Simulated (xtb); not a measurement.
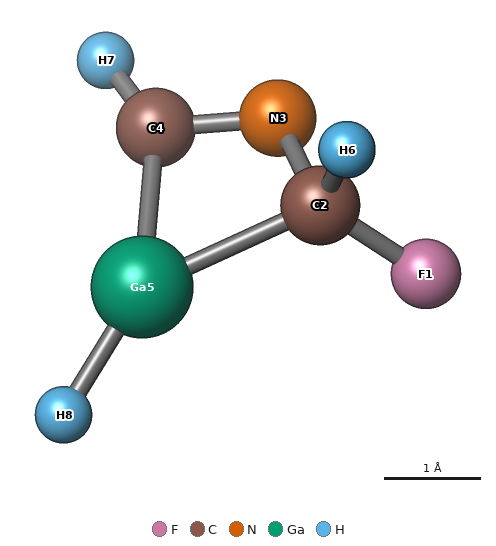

**Figure 1.** The structure (ball-and-stick view, seen at a tilt; atoms are numbered from 1 in the order of the input). Sticks mark near contacts. Bond lengths as drawn: C–F 1.37 Å, C–Ga 1.99 to 2.05 Å, C–H 1.09 Å, C–N 1.28 to 1.46 Å and Ga–H 1.57 Å.

# Run report: C₂H₃FGaN, single-point calculation

C₂H₃FGaN, SMILES F[CH]1N=[CH][GaH]1, computed with GFN1-xTB (xtb 6.7.1 later snapshot).

The geometry comes from this level: PBE0-D4/def2-TZVP.

**Input file (input.xyz)**
```
8

F     -2.111100    -0.029000     0.445400
C     -0.833000     0.462900     0.394800
N      0.096100    -0.395800     1.114700
C      1.138600    -0.581000     0.393600
Ga     0.319400     0.154000    -1.266300
H     -0.838400     1.451700     0.860600
H      1.997700    -1.096100     0.825400
H      0.322800    -0.023900    -2.824000
```

**File .CHRG**
```
0
```

**File .UHF**
```
0
```

**File detailed.inp**
```
$scc
   broydamp=0.1
$end
```

Run as:
```bash
xtb input.xyz -I detailed.inp --gfn 1 --scc -P 1 > xtb.out
```

**Output**
```
* xtb version 6.7.1
   ID    Z sym.   atoms
    1    9 F      1
    2    6 C      2, 4
    3    7 N      3
    4   31 Ga     5
    5    1 H      6-8

           -------------------------------------------------
          |                Calculation Setup                |
           -------------------------------------------------

          program call               : xtb input.xyz -I detailed.inp --gfn 1 --scc -P 1
          coordinate file            : input.xyz
          omp threads                :                     1

molecular fragmentation (1/2 indicates fragments):
11111112
# atoms in fragment 1/2:     7     1
 fragment masses (1/2) :      128.77        1.01
CMA distance (Bohr)    :   4.626
constraining FC (au)   :  0.0500

           -------------------------------------------------
          |                 G F N 1 - x T B                 |
           -------------------------------------------------

      * Hamiltonian:
        H0-scaling (s, p, d)           1.850000    2.250000    2.000000
        zeta-weighting                 0.000000
      * Dispersion:
        s8                             2.400000
        a1                             0.630000
        a2                             5.000000
        s9                             0.000000
      * Repulsion:
        kExp                           1.500000
        rExp                           1.000000
      * Coulomb:
        alpha                          2.000000
        third order                    atomic
        anisotropic                    false
      * Halogen bond correction:
        rad-scale                      1.300000
        damping                        0.440000

          ...................................................
          :                      SETUP                      :
          :.................................................:
          :  # basis functions                  32          :
          :  # atomic orbitals                  31          :
          :  # shells                           17          :
          :  # electrons                        26          :
          :  # halogen bonds                     0          :
          :  max. iterations                   250          :
          :  Hamiltonian                  GFN1-xTB          :
          :  restarted?                      false          :
          :  GBSA solvation                  false          :
          :  PC potential                    false          :
          :  electronic temp.          300.0000000     K    :
          :  accuracy                    1.0000000          :
          :  -> integral cutoff          0.2500000E+02      :
          :  -> integral neglect         0.1000000E-07      :
          :  -> SCF convergence          0.1000000E-05 Eh   :
          :  -> wf. convergence          0.2000000E-04 e    :
          :  Broyden damping             0.1000000          :
          :  net charge                          0          :
          :  unpaired electrons                  0          :
          ...................................................

 iter      E             dE          RMSdq      gap      omega  full diag
   1    -15.4611253 -0.154611E+02  0.690E+00    3.36       0.0  T
   2    -15.4793521 -0.182268E-01  0.622E+00    3.34       1.0  T
   3    -15.4620442  0.173079E-01  0.246E+00    2.95       1.0  T
   4    -15.4966840 -0.346398E-01  0.680E-01    3.09       1.0  T
   5    -15.4967857 -0.101651E-03  0.360E-01    3.10       1.0  T
   6    -15.4973227 -0.537031E-03  0.103E-01    3.17       1.0  T
   7    -15.4973901 -0.673435E-04  0.356E-02    3.17       1.0  T
   8    -15.4973998 -0.972760E-05  0.152E-02    3.16       2.3  T
   9    -15.4974008 -0.974949E-06  0.233E-03    3.16      15.2  T
  10    -15.4974008 -0.656863E-08  0.161E-03    3.16      22.0  T
  11    -15.4974008 -0.116037E-08  0.220E-04    3.16     160.7  T
  12    -15.4974008 -0.140730E-09  0.139E-04    3.16     254.1  T
  13    -15.4974008 -0.243046E-09  0.413E-05    3.16     856.2  T

   *** convergence criteria satisfied after 13 iterations ***

         #    Occupation            Energy/Eh            Energy/eV
      -------------------------------------------------------------
         1        2.0000           -0.8303365             -22.5946
       ...           ...                  ...                  ...
         7        2.0000           -0.5421331             -14.7522
         8        2.0000           -0.5247457             -14.2791
         9        2.0000           -0.5010893             -13.6353
        10        2.0000           -0.4854775             -13.2105
        11        2.0000           -0.4645816             -12.6419
        12        2.0000           -0.4041069             -10.9963
        13        2.0000           -0.3955920             -10.7646 (HOMO)
        14                         -0.2793800              -7.6023 (LUMO)
        15                         -0.2291793              -6.2363
        16                         -0.1563729              -4.2551
        17                         -0.1327238              -3.6116
        18                         -0.1213005              -3.3008
       ...                                ...                  ...
        31                          1.1140409              30.3146
      -------------------------------------------------------------
                  HL-Gap            0.1162121 Eh            3.1623 eV
             Fermi-level           -0.3374860 Eh           -9.1835 eV

 SCC (total)                   0 d,  0 h,  0 min,  0.006 sec
 SCC setup                      ...        0 min,  0.000 sec (  1.170%)
 Dispersion                     ...        0 min,  0.000 sec (  0.553%)
 classical contributions        ...        0 min,  0.000 sec (  0.121%)
 integral evaluation            ...        0 min,  0.001 sec ( 21.179%)
 iterations                     ...        0 min,  0.002 sec ( 39.278%)
 molecular gradient             ...        0 min,  0.002 sec ( 35.869%)
 printout                       ...        0 min,  0.000 sec (  1.628%)

         :::::::::::::::::::::::::::::::::::::::::::::::::::::
         ::                     SUMMARY                     ::
         :::::::::::::::::::::::::::::::::::::::::::::::::::::
         :: total energy             -15.393819670054 Eh    ::
         :: gradient norm              0.026298534260 Eh/a0 ::
         :: HOMO-LUMO gap              3.162290903873 eV    ::
         ::.................................................::
         :: SCC energy               -15.497400774489 Eh    ::
         :: -> electrostatic           0.033280840847 Eh    ::
         :: repulsion energy           0.105753027109 Eh    ::
         :: dispersion energy         -0.002171922674 Eh    ::
         :: halogen bond corr.         0.000000000000 Eh    ::
         :: add. restraining           0.000000000000 Eh    ::
         :: total charge               0.000000000000 e     ::
         :::::::::::::::::::::::::::::::::::::::::::::::::::::

           -------------------------------------------------
          |                Property Printout                |
           -------------------------------------------------

    * Orbital Energies and Occupations

         #    Occupation            Energy/Eh            Energy/eV
      -------------------------------------------------------------
         1        2.0000           -0.8303365             -22.5946
         2        2.0000           -0.7515008             -20.4494
         3        2.0000           -0.6266058             -17.0508
         4        2.0000           -0.5929723             -16.1356
         5        2.0000           -0.5797677             -15.7763
         6        2.0000           -0.5660670             -15.4035
         7        2.0000           -0.5421331             -14.7522
         8        2.0000           -0.5247457             -14.2791
         9        2.0000           -0.5010893             -13.6353
        10        2.0000           -0.4854775             -13.2105
        11        2.0000           -0.4645816             -12.6419
        12        2.0000           -0.4041069             -10.9963
        13        2.0000           -0.3955920             -10.7646 (HOMO)
        14                         -0.2793800              -7.6023 (LUMO)
        15                         -0.2291793              -6.2363
        16                         -0.1563729              -4.2551
        17                         -0.1327238              -3.6116
        18                         -0.1213005              -3.3008
        19                         -0.1003767              -2.7314
        20                         -0.0759765              -2.0674
        21                         -0.0717501              -1.9524
        22                         -0.0623037              -1.6954
        23                         -0.0112556              -0.3063
        24                          0.0507647               1.3814
       ...                                ...                  ...
        31                          1.1140409              30.3146
      -------------------------------------------------------------
                  HL-Gap            0.1162121 Eh            3.1623 eV
             Fermi-level           -0.3374860 Eh           -9.1835 eV

  Mulliken/CM5 charges         n(s)   n(p)   n(d)
     1     -0.27480 -0.29435   1.813  5.462  0.000
     2      0.21457  0.24602   1.069  2.716  0.000
     3     -0.28689 -0.47592   1.574  3.713  0.000
     4      0.01838  0.06307   1.117  2.864  0.000
     5      0.38217  0.32750   1.384  1.064  0.170
     6      0.02590  0.09443   0.974  0.000  0.000
     7      0.02540  0.08918   0.975  0.000  0.000
     8     -0.10474 -0.04993   1.105  0.000  0.000

Wiberg/Mayer (AO) data.
largest (>0.10) Wiberg bond orders for each atom

 ---------------------------------------------------------------------------
     #   Z sym  total        # sym  WBO       # sym  WBO       # sym  WBO
 ---------------------------------------------------------------------------
     1   9      1.060 --     2      0.886
     2   6      3.759 --     3      0.980     6      0.941     1      0.886
                             5      0.766
     3   7      3.095 --     4      1.852     2      0.980     5      0.187
     4   6      3.859 --     3      1.852     7      0.951     5      0.852
     5  31      2.763 --     4      0.852     8      0.809     2      0.766
                             3      0.187
     6   1      1.029 --     2      0.941
     7   1      1.022 --     4      0.951
     8   1      1.000 --     5      0.809
 ---------------------------------------------------------------------------

Topologies differ in total number of bonds
Writing topology from bond orders to xtbtopo.mol

 dipole moment from electron density (au)
     X       Y       Z
   1.0526   0.7278  -1.0552  total (Debye):    4.216

           -------------------------------------------------
          | TOTAL ENERGY              -15.393819670054 Eh   |
          | GRADIENT NORM               0.026298534260 Eh/α |
          | HOMO-LUMO GAP               3.162290903873 eV   |
           -------------------------------------------------

------------------------------------------------------------------------
------------------------------------------------------------------------
 total:
 *  cpu-time:     0 d,  0 h,  0 min,  0.011 sec
 * ratio c/w:     1.000 speedup
 SCF:
 *  cpu-time:     0 d,  0 h,  0 min,  0.006 sec
 * ratio c/w:     1.000 speedup
```

**Standard error**
```
normal termination of xtb
```

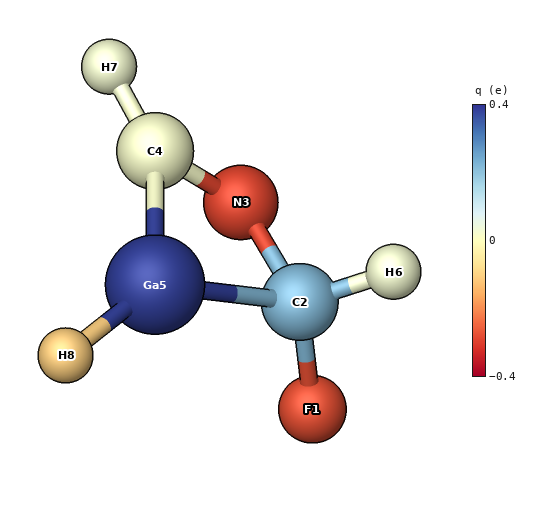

**Figure 2.** Mulliken charges, as the colour of each atom (ball-and-stick view, seen at a tilt; atoms are numbered from 1 in the order of the input). By element: F −0.27, C +0.02 to +0.21, N −0.29, Ga +0.38 and H −0.10 to +0.03 e.

**Key numbers**

| quantity | value |
| --- | --- |
| outcome | converged |
| electrons treated | 26 |
| total energy | −15.393820 hartree |
| dispersion energy | −0.002172 hartree |
| basis functions | 32 |
| HOMO | −10.76 eV |
| LUMO | −7.60 eV |
| dipole moment | 4.22 D |
| hardware | 1 thread of Arm Neoverse V1, 24 GiB of memory available, shared host |
| peak memory | 0.072 GiB |

**Notes**

Settings chosen away from the usual ones: method = gfn1-xtb; task = energy; x = {"broyden_damping": 0.1}.
